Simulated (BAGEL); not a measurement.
# C4H6O (vinyl ether): RI-MP2/6-31G(d) (density fitting with cc-pvqz-jkfit, spherical functions)

What is the energy change on altering one bond length of C4H6O (vinyl ether) at RI-MP2/6-31G* (density fitting with cc-pvqz-jkfit, spherical functions)? 

The calculation is run with BAGEL 1.2.2.

1 further run of the same task is left out (set aside as unsound or not needed).

### Step 1. Starting point

C4H6O has 11 atoms, charge 0, and is taken as a singlet. SMILES: `C=COC=C`. The shape is that of a PBE0-D4/def2-TZVP optimisation. This is one conformer, not always the lowest.

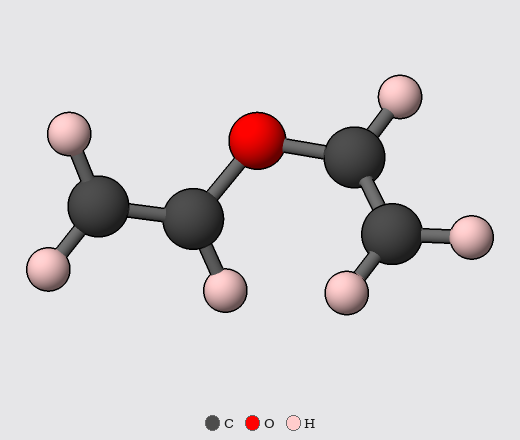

The structure, seen from a chosen angle (carbon dark grey, oxygen red, hydrogen pink).

### Step 2. A single-point energy at RI-MP2/6-31G(d) (density fitting with cc-pvqz-jkfit, spherical functions)

Input file input.json:

```json
{ "bagel" : [

{
  "title" : "molecule",
  "basis" : "6-31gs.json",
  "df_basis" : "cc-pvqz-jkfit",
  "angstrom" : true,
  "geometry" : [
    { "atom" : "C", "xyz" : [      -0.560150,       1.374220,       1.162160 ] },
    { "atom" : "C", "xyz" : [      -0.985810,       0.122900,       1.051000 ] },
    { "atom" : "O", "xyz" : [      -0.508650,      -0.834390,       0.217800 ] },
    { "atom" : "C", "xyz" : [       0.249700,      -0.441100,      -0.841770 ] },
    { "atom" : "C", "xyz" : [       1.205150,      -1.208700,      -1.336880 ] },
    { "atom" : "H", "xyz" : [       0.269950,       1.769030,       0.591660 ] },
    { "atom" : "H", "xyz" : [      -1.047570,       2.029340,       1.870310 ] },
    { "atom" : "H", "xyz" : [      -1.788200,      -0.277460,       1.659390 ] },
    { "atom" : "H", "xyz" : [      -0.031470,       0.518490,      -1.267840 ] },
    { "atom" : "H", "xyz" : [       1.463400,      -2.155000,      -0.878990 ] },
    { "atom" : "H", "xyz" : [       1.733670,      -0.897320,      -2.226850 ] }
  ]
},

{
  "title" : "hf"
},

{
  "title" : "mp2",
  "ncore" : 5
}

]}
```

The basis set 6-31G* is read from a file made from the Basis Set Exchange's data (not shown).

The run is started by

```
$ BAGEL_NUM_THREADS=1 BAGEL input.json > input.out
```

The log of the run:

```text
* using 1 threads per process

  ===============================================================
  ===============================================================

  *** Geometry ***

  { "atom" : "C", "xyz" : [     -1.058530,      2.596899,      2.196164 ] },
  { "atom" : "C", "xyz" : [     -1.862911,      0.232247,      1.986102 ] },
  { "atom" : "O", "xyz" : [     -0.961209,     -1.576769,      0.411582 ] },
  { "atom" : "C", "xyz" : [      0.471865,     -0.833558,     -1.590715 ] },
  { "atom" : "C", "xyz" : [      2.277403,     -2.284112,     -2.526337 ] },
  { "atom" : "H", "xyz" : [      0.510132,      3.342982,      1.118075 ] },
  { "atom" : "H", "xyz" : [     -1.979620,      3.834897,      3.534374 ] },
  { "atom" : "H", "xyz" : [     -3.379208,     -0.524323,      3.135793 ] },
  { "atom" : "H", "xyz" : [     -0.059470,      0.979804,     -2.395870 ] },
  { "atom" : "H", "xyz" : [      2.765425,     -4.072360,     -1.661050 ] },
  { "atom" : "H", "xyz" : [      3.276161,     -1.695689,     -4.208137 ] },

  Number of auxiliary basis functions:      836

  Since a DF basis is specified, we compute 2- and 3-index integrals:
    o Being stored without compression. Storage requirement is 0.045 GB

  Number of basis functions:       82
  Number of electrons      :       38

    * METHOD: MOLECULE                             0.68

  *** RHF ***

  === Nuclear Repulsion ===
   162.3506665371

      * DIIS with orbital gradients will be used.

  === RHF iteration (6-31gs.json) ===
      0       -229.61268346          0.01634455           0.10
      1       -229.73530995          0.00722637           0.10
      2       -229.75701239          0.00218524           0.10
      3       -229.75937371          0.00052821           0.10
      4       -229.75953863          0.00014779           0.10
      5       -229.75955311          0.00004547           0.10
      6       -229.75955556          0.00002764           0.10
      7       -229.75955636          0.00000513           0.10
      8       -229.75955639          0.00000214           0.10
      9       -229.75955639          0.00000090           0.10
     10       -229.75955639          0.00000033           0.10
     11       -229.75955639          0.00000011           0.10
     12       -229.75955639          0.00000003           0.10
     13       -229.75955639          0.00000001           0.10
     14       -229.75955639          0.00000000           0.10
    * SCF iteration converged.

    * Permanent dipole moment:
           (    0.024096,    -0.385256,     0.056831) a.u.

    * METHOD: HF                                   1.76

  *** RHF ***

  === Nuclear Repulsion ===
   162.3506665371

      * DIIS with orbital gradients will be used.

  === RHF iteration (6-31gs.json) ===
      0       -229.75955639          0.00000000           0.10
    * SCF iteration converged.

    * Permanent dipole moment:
           (    0.024096,    -0.385256,     0.056831) a.u.

  === DF-MP2 calculation ===

    * freezing 5 orbitals
    * 3-index integral transformation done
    * assembly done

      MP2 correlation energy:   -0.6721762165      0.08

      MP2 total energy:       -230.4317326105

    * METHOD: MP2                                  0.31

  ===============================================================
```

Run time: 2.9 s. Hardware: 1 thread of Arm Neoverse V2, shared host; peak memory 0.17 GiB.

### Step 3. The distorted shape, same level

Input file input.json:

```json
{ "bagel": [

{
  "title": "molecule",
  "basis": "6-31gs.json",
  "df_basis": "cc-pvqz-jkfit",
  "angstrom": true,
  "geometry": [
    { "atom": "C", "xyz": [      -0.798743,       1.852891,       1.578783 ] },
    { "atom": "C", "xyz": [      -1.224403,       0.601571,       1.467623 ] },
    { "atom": "O", "xyz": [      -0.508650,      -0.834390,       0.217800 ] },
    { "atom": "C", "xyz": [       0.249700,      -0.441100,      -0.841770 ] },
    { "atom": "C", "xyz": [       1.205150,      -1.208700,      -1.336880 ] },
    { "atom": "H", "xyz": [       0.031357,       2.247701,       1.008283 ] },
    { "atom": "H", "xyz": [      -1.286163,       2.508011,       2.286933 ] },
    { "atom": "H", "xyz": [      -2.026793,       0.201211,       2.076013 ] },
    { "atom": "H", "xyz": [      -0.031470,       0.518490,      -1.267840 ] },
    { "atom": "H", "xyz": [       1.463400,      -2.155000,      -0.878990 ] },
    { "atom": "H", "xyz": [       1.733670,      -0.897320,      -2.226850 ] }
  ]
},

{ "title": "hf", "charge": 0 },

{ "title": "mp2", "charge": 0, "ncore": 5 }

]}
```

The basis set 6-31G* is read from a file made from the Basis Set Exchange's data (not shown).

The run is started by

```
$ BAGEL_NUM_THREADS=1 BAGEL input.json > input.out
```

The log of the run:

```text
* using 1 threads per process

  ===============================================================
  ===============================================================

  *** Geometry ***

  { "atom" : "C", "xyz" : [     -1.509406,      3.501457,      2.983467 ] },
  { "atom" : "C", "xyz" : [     -2.313786,      1.136804,      2.773406 ] },
  { "atom" : "O", "xyz" : [     -0.961209,     -1.576769,      0.411582 ] },
  { "atom" : "C", "xyz" : [      0.471865,     -0.833558,     -1.590715 ] },
  { "atom" : "C", "xyz" : [      2.277403,     -2.284112,     -2.526337 ] },
  { "atom" : "H", "xyz" : [      0.059256,      4.247539,      1.905379 ] },
  { "atom" : "H", "xyz" : [     -2.430496,      4.739454,      4.321677 ] },
  { "atom" : "H", "xyz" : [     -3.830084,      0.380234,      3.923096 ] },
  { "atom" : "H", "xyz" : [     -0.059470,      0.979804,     -2.395870 ] },
  { "atom" : "H", "xyz" : [      2.765425,     -4.072360,     -1.661050 ] },
  { "atom" : "H", "xyz" : [      3.276161,     -1.695689,     -4.208137 ] },

  Number of auxiliary basis functions:      836

  Since a DF basis is specified, we compute 2- and 3-index integrals:
    o Being stored without compression. Storage requirement is 0.045 GB

  Number of basis functions:       82
  Number of electrons      :       38

    * METHOD: MOLECULE                             0.67

  *** RHF ***

  === Nuclear Repulsion ===
   146.7745419494

      * DIIS with orbital gradients will be used.

  === RHF iteration (6-31gs.json) ===
      0       -229.39070646          0.01996853           0.10
      1       -229.49813048          0.01661110           0.10
      2       -229.62483087          0.00307938           0.10
      3       -229.63097493          0.00094545           0.10
      4       -229.63173693          0.00031198           0.10
      5       -229.63185579          0.00012522           0.10
      6       -229.63187776          0.00006480           0.10
      7       -229.63188438          0.00001771           0.10
      8       -229.63188486          0.00000805           0.10
      9       -229.63188494          0.00000503           0.10
     10       -229.63188498          0.00000175           0.10
     11       -229.63188498          0.00000086           0.10
     12       -229.63188498          0.00000025           0.10
     13       -229.63188498          0.00000012           0.10
     14       -229.63188498          0.00000006           0.10
     15       -229.63188498          0.00000004           0.10
     16       -229.63188498          0.00000003           0.10
     17       -229.63188498          0.00000001           0.10
     18       -229.63188498          0.00000001           0.10
    * SCF iteration converged.

    * Permanent dipole moment:
           (    0.394642,    -1.370118,    -0.695077) a.u.

    * METHOD: HF                                   2.16

  *** RHF ***

  === Nuclear Repulsion ===
   146.7745419494

      * DIIS with orbital gradients will be used.

  === RHF iteration (6-31gs.json) ===
      0       -229.63188498          0.00000000           0.10
    * SCF iteration converged.

    * Permanent dipole moment:
           (    0.394642,    -1.370118,    -0.695077) a.u.

  === DF-MP2 calculation ===

    * freezing 5 orbitals
    * 3-index integral transformation done
    * assembly done

      MP2 correlation energy:   -0.6982111280      0.08

      MP2 total energy:       -230.3300961112

    * METHOD: MP2                                  0.31

  ===============================================================
```

It took 3.3 s on 1 thread of Arm Neoverse V2, shared host; peak memory 0.17 GiB.

### Step 4. Results

At RI-MP2/6-31G* (density fitting with cc-pvqz-jkfit, spherical functions), 5 core orbitals frozen:

| quantity | value |
| --- | --- |
| first shape: total energy | -230.43173 Eh |
| first shape: correlation energy (5 core orbitals frozen) | -672.2 mEh |
| distorted shape: total energy | -230.33010 Eh |
| distorted shape: correlation energy (5 core orbitals frozen) | -698.2 mEh |
| energy change with the C2–O3 bond stretched from 1.356 to 2.034 Å | 2.766 eV |

In words: With the C2–O3 bond stretched from 1.356 to 2.034 Å the energy rises by 2.77 eV (64 kcal/mol). The first shape isn't relaxed at this level, so the change isn't measured from a minimum. A restricted reference can't describe the breaking bond well at this length.
